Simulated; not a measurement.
# Electron bands of TiGe₂N₄ monolayer

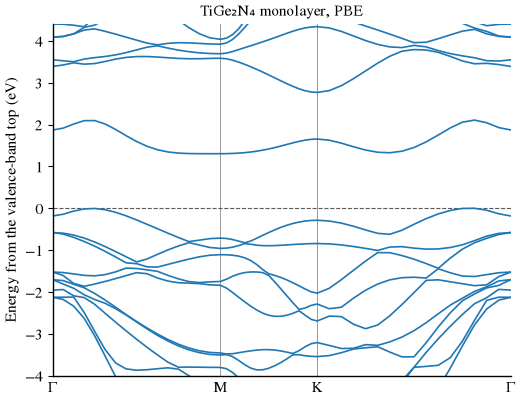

TiGe₂N₄ monolayer; a = 3.037 Å in the plane. These bands were taken from a PBE calculation by the program (a plane-wave cutoff of 420 eV and 18 × 18 × 1 k-points). Zero is the top of the valence band.

On the lines shown, the highest filled state is between Γ and K (about 19 % of the way from Γ), the lowest empty one at M. That makes an indirect gap of 1.30 eV. Vertical transitions start at 1.83 eV, between Γ and K (about 44 % of the way from Γ). Another maximum, between Γ and M (about 25 % of the way from Γ), lies only 5 meV lower. Gaps from PBE tend to fall short of measured ones, often by a third or more. Spin–orbit coupling isn't included.

| point | highest filled (eV) | lowest empty (eV) | difference (eV) |
| --- | --- | --- | --- |
| Γ | −0.18 | 1.87 | 2.05 |
| M | −0.71 | 1.30 | 2.02 |
| K | −0.29 | 1.65 | 1.94 |

Measured cost: 32 s on 2 threads of Arm Neoverse V2, shared host (SCF, bands and DOS, PBE-D3(BJ), TiGe2N4, 7 atoms, k-mesh 18×18×1, cutoff 420 eV).
